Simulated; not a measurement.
## Cr(100) / 3 layers LiF / Cr(100) under bias

How much leaks through the barrier in Cr(100) / 3 layers LiF / Cr(100)?

Method: plane-wave DFT, PBE+D3(BJ), PAW files; relaxation of a short slab with its lowest layers held; PAW set soft_1, in the first sound run; inputs show where later runs differ.

## 1. Set-up

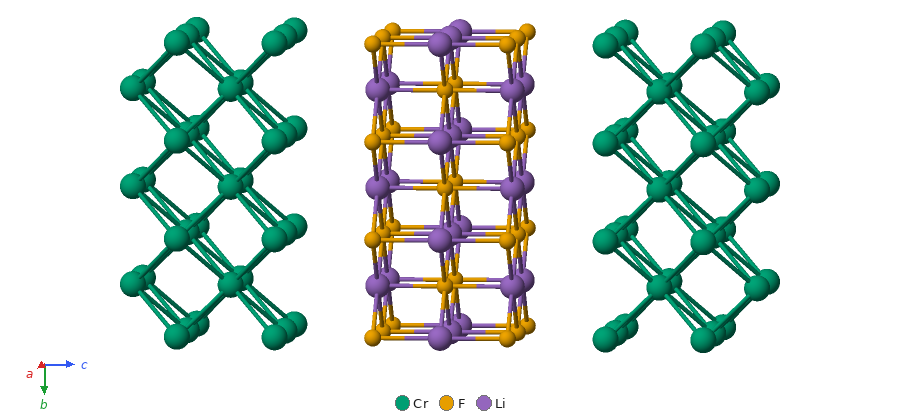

Start, viewed from the side, with the c axis across the page; chromium teal, fluorine orange, lithium purple. 2×3×1 cells are drawn. Some periodic images of atoms are drawn too.

The cell holds 14 atoms: 8 Cr, 3 F and 3 Li. Its edges and angles: a = 2.884 Å, b = 2.884 Å, c = 33.426 Å, α = 90.0°, β = 90.0°, γ = 90.0°. It derives from LiF and Cr. Vacuum lies along c.

## 2. Relaxing the junction's middle

The distances at the junction aren't known in advance. A short slab of four layers a side finds them cheaply; its lowest layers are held. D3(BJ) dispersion is added in case the barrier binds weakly; it also acts between the metal's atoms, where it tends to overbind.

File input.yaml:

```yaml
crystal:
  lattice:
    - [2.8839, 0.0, 0.0]
    - [0.0, 2.8839, 0.0]
    - [0.0, 0.0, 33.4259240416]
  atoms:
    - { symbol: Cr, position: [0.5, 0.5, 0.1795013952] }
    - { symbol: Cr, position: [0.0, 0.0, 0.222640068] }
    - { symbol: Cr, position: [0.5, 0.5, 0.2657787407] }
    - { symbol: Cr, position: [0.0, 0.0, 0.3089174135] }
    - { symbol: F, position: [0.0, 0.0, 0.3956764212] }
    - { symbol: Li, position: [0.5, 0.5, 0.3956764212] }
    - { symbol: F, position: [0.5, 0.5, 0.4551246512] }
    - { symbol: Li, position: [0.0, 0.0, 0.4551246512] }
    - { symbol: F, position: [0.0, 0.0, 0.5145728812] }
    - { symbol: Li, position: [0.5, 0.5, 0.5145728812] }
    - { symbol: Cr, position: [0.0, 0.0, 0.6013318889] }
    - { symbol: Cr, position: [0.5, 0.5, 0.6444705617] }
    - { symbol: Cr, position: [0.0, 0.0, 0.6876092345] }
    - { symbol: Cr, position: [0.5, 0.5, 0.7307479073] }
kpoints:
  mp_grid: { grid: [9, 9, 1] }
hamiltonian:
  xc: pbe
  dispersion: d3bj
  pseudopotentials: { kind: paw, paw: { folder: soft_1 } }
scf:
  occupations: { method: fermi_dirac, width: 0.1 }
relax:
  f_tol: 0.03
  max_steps: 80
  constraints: [{ sites: [0, 1] }]
output:
  write_potential: true
  write_density: true
  volumetric_format: npy
```

The run is started by

```
$ dft run input.yaml --threads 4 --pin off --max-ram 15360MiB --backend cpu --events-out ev --progress --plain --runs-dir out
```

Numbers of over 12 decimals in the logs are rounded to 6 here.

Log:

```text
Warning: crystal.symmetry: narrowed to the stabiliser of the relax constraints — unitary ops 16 → 8; lowered at sites 0, 1, 12, 13 (the operations that carried what is held of a site onto what its image site leaves free; the constrained walk keeps no symmetry that its constraints do not admit)
Engine: dft, aarch64-unknown-linux-gnu
Pseudopotentials: kind: paw
Pseudopotential: Cr, paw, valence charge 14, recommended cutoff 420 eV (normal), soft_1/Cr.paw
Pseudopotential: F, paw, valence charge 7, recommended cutoff 420 eV (normal), soft_1/F.paw
Pseudopotential: Li, paw, valence charge 3, recommended cutoff 420 eV (normal), soft_1/Li.paw
Functional definition: PBE
  parameter kappa = 0.804
  parameter beta = 0.066725
  exchange = pbe_x(kappa = kappa, mu = beta*pi^2/3)
  correlation = pbe_c(beta = beta)
Crystal: 14 atoms, lattice volume = 277.999 Å³
Basis set: ecut = 420 eV, 5411 PW (Γ), exchange–correlation on 40×40×450 points (8 copies of the dense FFT grid, shifted against one another)
Bands: 86, of which v1, the nominal top of the filled ones, is band 71 counted from 1 (70 counted from 0)
Symmetry: 8 space group operations
k-points: 15 of 81
Non-local potential: Cr, projectors of the file, l = 0: 3, l = 1: 2, l = 2: 3, l = 3: 1
Non-local potential: F, projectors of the file, l = 0: 2, l = 1: 2, l = 2: 1
Non-local potential: Li, projectors of the file, l = 0: 3, l = 1: 2, l = 2: 1
PAW form: soft (Blöchl's): semilocal exchange-correlation on the pseudo side does not see the compensation charge
PAW one-centre angular grid: Cr, 590 points (default); XC on 64 Gauss nodes
PAW one-centre angular grid: F, 110 points (default); XC on 64 Gauss nodes
PAW one-centre angular grid: Li, 110 points (default); XC on 96 Gauss nodes
Initial density: superposition of atomic densities (neutral atoms: chi_scale 0, normalization atom)
Initial wavefunctions: pseudopotential atomic-orbital guess
Functional: x = pbe(κ = 0.804, μ = 0.219515), c = pbe(β = 0.066725)
SCF iter   1: F=—  HF=-30084.047792 eV  |F-HF|=—  |Δ(HF+E_count)|=         —  Δρ=1.66e-1  dr2=1.53e2  ethr=3.10e-3  ⟨swp⟩=7.9  Hψ=5318  notcnv=0
preconditioner: auto → LDOS  [metal: Δε(μ)=0.033 eV  Ē_g=6.119 eV  σ=0.100 eV  W_gap=0.08  n_scr=68 (ndim 8)  ℏωp=18.1 eV  f_vac=0.350  D(μ)=11.92/eV (n_scr^D=104)  β→1.0]
SCF iter   2: F=—  HF=-30098.467842 eV  |F-HF|=—  |Δ(HF+E_count)|=    1.44e1  Δρ=2.46e-1  dr2=2.58e2  ethr=3.10e-3  ⟨swp⟩=5.6  Hψ=4089  notcnv=0
SCF iter   3: F=—  HF=-30067.935919 eV  |F-HF|=—  |Δ(HF+E_count)|=    3.05e1  Δρ=6.14e-2  dr2=1.50e1  ethr=3.10e-3  ⟨swp⟩=3.7  Hψ=3363  notcnv=0
SCF iter   4: F=—  HF=-30066.162690 eV  |F-HF|=—  |Δ(HF+E_count)|=    1.77e0  Δρ=3.47e-2  dr2=5.04e0  ethr=3.10e-3  ⟨swp⟩=3.0  Hψ=2754  notcnv=0
SCF iter   5: F=—  HF=-30065.861545 eV  |F-HF|=—  |Δ(HF+E_count)|=   3.01e-1  Δρ=8.91e-3  dr2=5.01e-1  ethr=3.10e-3  ⟨swp⟩=2.1  Hψ=1972  notcnv=0
SCF iter   6: F=—  HF=-30065.876856 eV  |F-HF|=—  |Δ(HF+E_count)|=   1.53e-2  Δρ=2.22e-3  dr2=1.44e-2  ethr=3.53e-4  ⟨swp⟩=2.9  Hψ=1857  notcnv=0
SCF iter   7: F=—  HF=-30065.878258 eV  |F-HF|=—  |Δ(HF+E_count)|=   1.40e-3  Δρ=1.95e-3  dr2=2.60e-2  ethr=1.01e-5  ⟨swp⟩=2.4  Hψ=2260  notcnv=0
SCF iter   8: F=—  HF=-30065.878032 eV  |F-HF|=—  |Δ(HF+E_count)|=   2.25e-4  Δρ=6.11e-4  dr2=2.79e-3  ethr=1.01e-5  ⟨swp⟩=2.0  Hψ=1516  notcnv=0
SCF iter   9: F=—  HF=-30065.878071 eV  |F-HF|=—  |Δ(HF+E_count)|=   3.88e-5  Δρ=3.01e-4  dr2=3.50e-4  ethr=1.96e-6  ⟨swp⟩=2.0  Hψ=1598  notcnv=0
SCF iter  10: F=—  HF=-30065.878103 eV  |F-HF|=—  |Δ(HF+E_count)|=   3.20e-5  Δρ=2.12e-4  dr2=2.30e-4  ethr=2.47e-7  ⟨swp⟩=2.0  Hψ=1769  notcnv=0
SCF iter  11: F=-30065.878097 eV  HF=-30065.878104 eV  |F-HF|=7.07e-6  |Δ(HF+E_count)|=   1.03e-6  Δρ=4.87e-5  dr2=1.10e-5  ethr=1.58e-8  ⟨swp⟩=12.1  Hψ=11397  notcnv=0
SCF 1 converged in 11 iterations: F = -30065.878097 eV  dr2 = 1.10e-5
  Residual-converged pass: ⟨swp⟩=1.1  Hψ=1351  notcnv=0  max |occ|·‖R‖ = 7.0e-9 eV (tolerance 1.0e-8 eV)  dr2=1.10e-5  dr2_onsite=6.80e-7  max |Δocc| = 6.5e-11
  greatest PAW one-centre occupation: 1.000 electrons in one spin orbital (limit 2), on the Cr atom at site 1 (counted from 0), in its partial waves of l = 0
relax step   1: F+E_penalty+E_count = -30065.87809705 eV  Δ(F+E_penalty+E_count) = +0.000e0 eV  max|allowed force component| = 1.640e0 eV/Å  Δτ_max = 0.0000 Å  (11 SCF iters, dr2 threshold 2.25e-5 eV, accepted)
Initial density: handed on by an earlier stage of this run
Initial wavefunctions: those handed on with the density
SCF iter   1: F=—  HF=-30066.639743 eV  |F-HF|=—  |Δ(HF+E_count)|=         —  Δρ=4.05e-2  dr2=1.71e1  ethr=3.10e-3  ⟨swp⟩=5.2  Hψ=3067  notcnv=0
preconditioner: auto → LDOS  [metal: Δε(μ)=0.013 eV  Ē_g=3.999 eV  σ=0.100 eV  W_gap=0.03  n_scr=68 (ndim 8)  ℏωp=18.1 eV  f_vac=0.361  D(μ)=13.80/eV (n_scr^D=114)  β→1.0]
SCF iter   2: F=—  HF=-30066.455156 eV  |F-HF|=—  |Δ(HF+E_count)|=   1.85e-1  Δρ=2.58e-2  dr2=2.75e0  ethr=3.10e-3  ⟨swp⟩=2.0  Hψ=1672  notcnv=0
SCF iter   3: F=—  HF=-30066.370702 eV  |F-HF|=—  |Δ(HF+E_count)|=   8.45e-2  Δρ=1.34e-2  dr2=7.93e-1  ethr=1.94e-3  ⟨swp⟩=3.1  Hψ=2038  notcnv=0
SCF iter   4: F=—  HF=-30066.344927 eV  |F-HF|=—  |Δ(HF+E_count)|=   2.58e-2  Δρ=1.95e-3  dr2=1.52e-2  ethr=5.59e-4  ⟨swp⟩=2.1  Hψ=1589  notcnv=0
SCF iter   5: F=—  HF=-30066.343882 eV  |F-HF|=—  |Δ(HF+E_count)|=   1.05e-3  Δρ=5.85e-4  dr2=4.47e-3  ethr=1.07e-5  ⟨swp⟩=2.2  Hψ=1670  notcnv=0
SCF iter   6: F=—  HF=-30066.343985 eV  |F-HF|=—  |Δ(HF+E_count)|=   1.03e-4  Δρ=2.09e-4  dr2=6.33e-4  ethr=3.15e-6  ⟨swp⟩=1.8  Hψ=1367  notcnv=0
SCF iter   7: F=-30066.344005 eV  HF=-30066.344033 eV  |F-HF|=2.89e-5  |Δ(HF+E_count)|=   4.84e-5  Δρ=7.71e-5  dr2=4.35e-5  ethr=7.04e-8  ⟨swp⟩=11.7  Hψ=11469  notcnv=0
SCF 2 converged in 7 iterations: F = -30066.344005 eV  dr2 = 4.35e-5
  greatest PAW one-centre occupation: 1.000 electrons in one spin orbital (limit 2), on the Cr atom at site 12 (counted from 0), in its partial waves of l = 0
relax step   2: F+E_penalty+E_count = -30066.34400458 eV  Δ(F+E_penalty+E_count) = -4.659e-1 eV  max|allowed force component| = 1.313e0 eV/Å  Δτ_max = 0.1946 Å  (7 SCF iters, dr2 threshold 1.00e-4 eV, accepted)
SCF iter   1: F=—  HF=-30066.965624 eV  |F-HF|=—  |Δ(HF+E_count)|=         —  Δρ=4.56e-2  dr2=2.17e1  ethr=3.10e-3  ⟨swp⟩=4.9  Hψ=3124  notcnv=0
preconditioner: auto → LDOS  [metal: Δε(μ)=0.050 eV  Ē_g=4.119 eV  σ=0.100 eV  W_gap=0.12  n_scr=68 (ndim 8)  ℏωp=18.1 eV  f_vac=0.367  D(μ)=11.64/eV (n_scr^D=96)  β→1.0]
SCF iter   2: F=—  HF=-30067.250147 eV  |F-HF|=—  |Δ(HF+E_count)|=   2.85e-1  Δρ=6.80e-2  dr2=2.72e1  ethr=3.10e-3  ⟨swp⟩=2.7  Hψ=2077  notcnv=0
[...]
relax step   8: F+E_penalty+E_count = -30067.05175249 eV  Δ(F+E_penalty+E_count) = -5.835e-2 eV  max|allowed force component| = 1.118e-1 eV/Å  Δτ_max = 0.1916 Å  (9 SCF iters, dr2 threshold 3.68e-5 eV, accepted)
relax step   9: F+E_penalty+E_count = -30067.11545137 eV  Δ(F+E_penalty+E_count) = -6.370e-2 eV  max|allowed force component| = 1.541e-1 eV/Å  Δτ_max = 0.1960 Å  (10 SCF iters, dr2 threshold 3.77e-6 eV, accepted)
relax step  10: F+E_penalty+E_count = -30067.18557683 eV  Δ(F+E_penalty+E_count) = -7.013e-2 eV  max|allowed force component| = 1.178e-1 eV/Å  Δτ_max = 0.1923 Å  (9 SCF iters, dr2 threshold 7.16e-6 eV, accepted)
relax step  11: F+E_penalty+E_count = -30067.25947398 eV  Δ(F+E_penalty+E_count) = -7.390e-2 eV  max|allowed force component| = 1.327e-1 eV/Å  Δτ_max = 0.1902 Å  (9 SCF iters, dr2 threshold 8.11e-6 eV, accepted)
relax step  12: F+E_penalty+E_count = -30067.32409023 eV  Δ(F+E_penalty+E_count) = -6.462e-2 eV  max|allowed force component| = 1.123e-1 eV/Å  Δτ_max = 0.1951 Å  (9 SCF iters, dr2 threshold 1.03e-5 eV, accepted)
relax step  13: F+E_penalty+E_count = -30067.36831516 eV  Δ(F+E_penalty+E_count) = -4.422e-2 eV  max|allowed force component| = 5.766e-2 eV/Å  Δτ_max = 0.1942 Å  (11 SCF iters, dr2 threshold 9.02e-6 eV, accepted)
relax step  14: F+E_penalty+E_count = -30067.38099969 eV  Δ(F+E_penalty+E_count) = -1.268e-2 eV  max|allowed force component| = 1.564e-1 eV/Å  Δτ_max = 0.1948 Å  (13 SCF iters, accepted)
relax step  15: F+E_penalty+E_count = -30067.38034101 eV  Δ(F+E_penalty+E_count) = +6.587e-4 eV  max|allowed force component| = 1.670e-1 eV/Å  Δτ_max = 0.0487 Å  (7 SCF iters, dr2 threshold 6.45e-6 eV, rejected (line search))
iter 1 solved again at ethr=1.12e-3 eV; its pass at ethr=3.10e-3 eV (dr2=1.59e0 eV) is discarded
SCF iter   1: F=—  HF=-30067.408137 eV  |F-HF|=—  |Δ(HF+E_count)|=         —  Δρ=1.10e-2  dr2=1.57e0  ethr=1.12e-3  ⟨swp⟩=1.3  Hψ=3686  notcnv=0
preconditioner: auto → LDOS  [metal: Δε(μ)=0.059 eV  Ē_g=4.639 eV  σ=0.100 eV  W_gap=0.14  n_scr=68 (ndim 8)  ℏωp=18.1 eV  f_vac=0.422  D(μ)=13.20/eV (n_scr^D=114)  β→1.0]
SCF iter   2: F=—  HF=-30067.394654 eV  |F-HF|=—  |Δ(HF+E_count)|=   1.35e-2  Δρ=8.33e-3  dr2=2.87e-1  ethr=1.11e-3  ⟨swp⟩=2.4  Hψ=1579  notcnv=0
SCF iter   3: F=—  HF=-30067.387568 eV  |F-HF|=—  |Δ(HF+E_count)|=   7.09e-3  Δρ=5.03e-3  dr2=1.14e-1  ethr=2.02e-4  ⟨swp⟩=2.1  Hψ=1756  notcnv=0
SCF iter   4: F=—  HF=-30067.384387 eV  |F-HF|=—  |Δ(HF+E_count)|=   3.18e-3  Δρ=7.69e-4  dr2=2.43e-3  ethr=8.04e-5  ⟨swp⟩=1.9  Hψ=1410  notcnv=0
SCF iter   5: F=—  HF=-30067.384262 eV  |F-HF|=—  |Δ(HF+E_count)|=   1.25e-4  Δρ=1.45e-4  dr2=1.57e-4  ethr=1.71e-6  ⟨swp⟩=2.0  Hψ=1742  notcnv=0
SCF iter   6: F=—  HF=-30067.384276 eV  |F-HF|=—  |Δ(HF+E_count)|=   1.45e-5  Δρ=7.49e-5  dr2=4.36e-5  ethr=1.10e-7  ⟨swp⟩=2.1  Hψ=1825  notcnv=0
SCF iter   7: F=—  HF=-30067.384011 eV  |F-HF|=—  |Δ(HF+E_count)|=   2.65e-4  Δρ=4.56e-5  dr2=2.08e-5  ethr=3.07e-8  ⟨swp⟩=2.2  Hψ=2241  notcnv=0
SCF iter   8: F=—  HF=-30067.384011 eV  |F-HF|=—  |Δ(HF+E_count)|=   3.52e-7  Δρ=1.94e-5  dr2=3.94e-6  ethr=1.46e-8  ⟨swp⟩=1.7  Hψ=1432  notcnv=0
SCF iter   9: F=—  HF=-30067.384011 eV  |F-HF|=—  |Δ(HF+E_count)|=   8.52e-7  Δρ=1.28e-5  dr2=8.57e-7  ethr=2.77e-9  ⟨swp⟩=2.1  Hψ=1745  notcnv=0
SCF iter  10: F=-30067.384011 eV  HF=-30067.384012 eV  |F-HF|=2.15e-8  |Δ(HF+E_count)|=   4.80e-8  Δρ=2.31e-6  dr2=5.66e-8  ethr=7.04e-11  ⟨swp⟩=9.7  Hψ=9449  notcnv=0
SCF 16 converged in 10 iterations: F = -30067.384011 eV  dr2 = 5.66e-8
relax step  16: F+E_penalty+E_count = -30067.38401149 eV  Δ(F+E_penalty+E_count) = -3.012e-3 eV  max|allowed force component| = 1.180e-2 eV/Å  Δτ_max = 0.0220 Å  (10 SCF iters, accepted)
NSCF: frozen V_eff on 15 k-points
the band table was solved once a step of the walk had ended and its energy, with any forces and stress, was formed, with the checks that follow a solve (5774 applications of the Hamiltonian). They found nothing against the state; the energy, forces and stress were not computed again (output.eigenvalues in the input reference)
WARN: The output density's exchange-correlation potential varies sharply where the density is thin. Do not read a vacuum level from v_tot or v_xc, or from such a field of the output density. On a cell that repeats whose density bears no net charge and no dipole along the vacuum's axis use v_es (v_loc + v_h of the components); under efield.dipole_correction with no amplitude use v_es + v_field, which holds any externa [...]
SCF converged after 10 iterations
Free energy (F): -30067.384011 eV
Harris-Foulkes:  -30067.384012 eV  (|F-HF|=2.15e-8)
Internal energy: -30066.954918 eV  (E = F + TS)
E sigma→0 (E₀):  -30067.169465 eV
Entropy (-TS):   -0.429093 eV (-30.650 meV/atom)
Fermi energy:    5.801452 eV
--- Per-component energies (eV) ---
  E_band       = -3037.141859
  E_kinetic    = 3070.803771
  E_local      = -234686.356096  (includes V_loc(G=0)·N_el)
  E_nonlocal   = 548.865581
  E_hartree    = 115991.393692
  E_xc         = -1184.551952
  E_vxc        = -1510.167884  (∫ρ·V_xc dr)
  E_paw        = -10443.742028  (= ΣΔE_a)
  E_vpaw       = -2442.993720  (= ΣTr[D̂ρ^β])
  E_aug_tail   = 0.009207  (compensation charges beyond the density's cutoff)
  E_ewald      = 96640.601484
  E_disp       = -3.978579  (pairwise vdW)
  E_smearing   = -0.429093  (= −TS)
  E_closure    = -0.000000  (closes the sum)
  Σ components = -30067.384011   (vs F -30067.384011, Δ=0.00e0)
--- Forces (eV/Å), atoms counted from 1 ---
  atom   1  Cr     0.00000000     0.00000000     1.84120978
  atom   2  Cr    -0.00000000    -0.00000000    -1.84677774
  atom   3  Cr     0.00000000    -0.00000000     0.01179674
  atom   4  Cr     0.00000000     0.00000000     0.00256392
  atom   5  F      0.00000000     0.00000000     0.00132581
  atom   6  Li    -0.00000000     0.00000000    -0.00668601
  atom   7  F      0.00000000    -0.00000000     0.00090955
  atom   8  Li    -0.00000000     0.00000000    -0.00152728
  atom   9  F     -0.00000000     0.00000000    -0.00701125
  atom  10  Li     0.00000000     0.00000000     0.00348306
  atom  11  Cr    -0.00000000     0.00000000    -0.00166787
  atom  12  Cr    -0.00000000    -0.00000000    -0.00311777
  atom  13  Cr     0.00000000    -0.00000000     0.00140487
  atom  14  Cr     0.00000000    -0.00000000     0.00407692
  max |Σ_I F_I| component: 1.72e-5 eV/Å
--- Band table (eV; the first three rows and the last of 15) ---
  k-point 0: bands = [... 67 lower, 5.5666, 5.5666, 5.6301, 5.6301, 5.6317, 5.6988, 6.1157, 6.1543, ... 11 higher]
  k-point 1: bands = [... 67 lower, 5.5368, 5.6274, 5.6731, 5.6786, 5.7771, 5.8373, 5.9079, 6.1287, ... 11 higher]
  k-point 2: bands = [... 67 lower, 5.3100, 5.5619, 5.5878, 5.6004, 5.7131, 5.7988, 6.2797, 6.4851, ... 11 higher]
  k-point 14: bands = [... 67 lower, 6.1164, 6.3834, 6.4911, 6.5911, 6.6879, 6.8518, 6.9294, 6.9899, ... 11 higher]
--- Relaxed structure (16 steps of the walk, 15 accepted, 0 SCFs on fresh bases) ---
  F+E_penalty+E_count = -30067.38401149 eV   max|allowed force component| = 1.180e-2 eV/Å
  atoms:
    - { symbol: Cr, position: [0.5, 0.5, 0.179501] }
    - { symbol: Cr, position: [0.0, 0.0, 0.222640] }
    - { symbol: Cr, position: [0.5, 0.5, 0.266780] }
    - { symbol: Cr, position: [-1.3573167648102648e-17, 0, 0.302890] }
    - { symbol: F, position: [-6.474614904776682e-17, 0, 0.366925] }
    - { symbol: Li, position: [0.5, 0.5, 0.364570] }
    - { symbol: F, position: [0.5, 0.5, 0.425400] }
    - { symbol: Li, position: [-6.654125768741145e-17, 0.0, 0.425576] }
    - { symbol: F, position: [-6.896928332382972e-17, 0.0, 0.483946] }
    - { symbol: Li, position: [0.5, 0.5, 0.486676] }
    - { symbol: Cr, position: [-1.199103276447395e-16, 0, 0.548084] }
    - { symbol: Cr, position: [0.5, 0.5, 0.581875] }
    - { symbol: Cr, position: [-1.3002498338044562e-16, 0, 0.629869] }
    - { symbol: Cr, position: [0.5, 0.5, 0.663611] }
```

Wall time 2.7 min (4 threads of Arm Neoverse V2, shared host); peak memory 0.92 GiB.

This run has no spin polarisation, although Cr can carry a moment.

Relaxation path:

```
step  energy less that of the first step (eV)  largest force component (eV/Å)
   1                                   0.0000                          1.6399
   2                                  -0.4659                          1.3126
   3                                  -0.7223                          0.5031
   4                                  -0.8302                          0.3024
   5                                  -0.9530                          0.1942
   6                                  -1.0608                          0.2158
   7                                  -1.1153                          0.2035
   8                                  -1.1737                          0.1118
   9                                  -1.2374                          0.1541
  10                                  -1.3075                          0.1178
  11                                  -1.3814                          0.1327
  12                                  -1.4460                          0.1123
  13                                  -1.4902                          0.0577
  14                                  -1.5029                          0.1564
  15                                  -1.5022                          0.1670
  16                                  -1.5059                          0.0118
```

Relaxation step 15 was tried and not accepted.

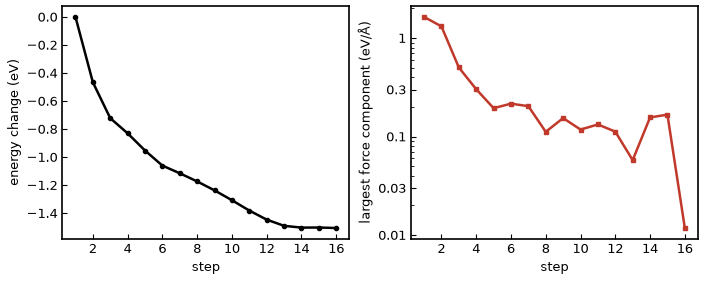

Energy and largest force along the relaxation.

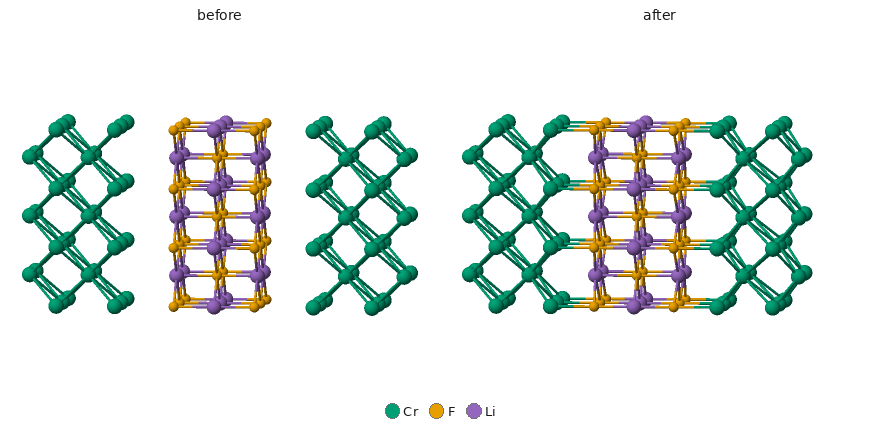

The structure before and after the relaxation, drawn at the same scale.

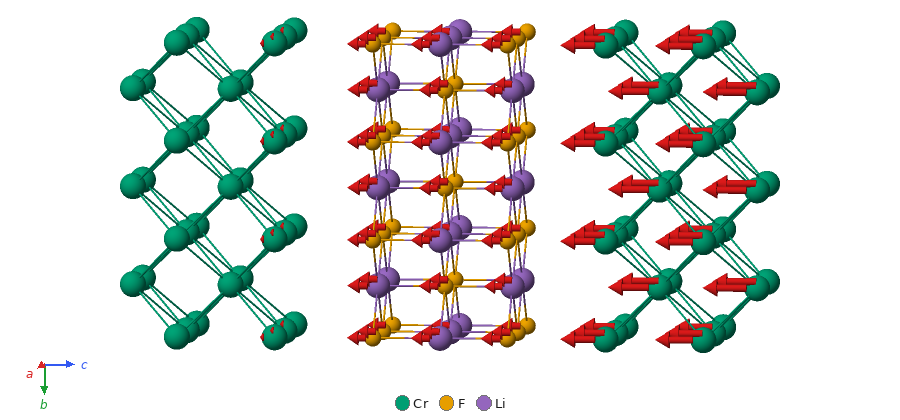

Displacements in the relaxation, scaled; the longest in the cell stands for 2.24 Å. 2×3×1 cells are drawn. Some periodic images of atoms are drawn too.

The atoms that moved most (Å):

```
atom     dx     dy      dz  length
Cr14  0.000  0.000  -2.244   2.244
Cr12  0.000  0.000  -2.092   2.092
Cr13  0.000  0.000  -1.930   1.930
Cr11  0.000  0.000  -1.780   1.780
 Li6  0.000  0.000  -1.040   1.040
  F9  0.000  0.000  -1.024   1.024
  F7  0.000  0.000  -0.994   0.994
 Li8  0.000  0.000  -0.988   0.988
```

This step gave:

| Property | Result |
| --- | --- |
| free energy | -30067.3840 eV |
| energy at zero smearing | -30067.1695 eV |
| Fermi energy | 5.801 eV |

One spacing between layers goes from 2.90 Å at the start to 2.05 Å. The largest force component on a free atom ends at 0.012 eV/Å, under the tolerance of 0.03, after 16 steps.

(Continued in part 2 of 2.)

[Logs are printed without paths, hosts, clocks, repeated set-up lines and the standing remarks that a program may print on its own settings, such as how far it seeks lower states.]

[Hosts, paths, dates, database ids (printed as entryN), source tags and the programs' standing remarks are cut or masked in the printed files.]
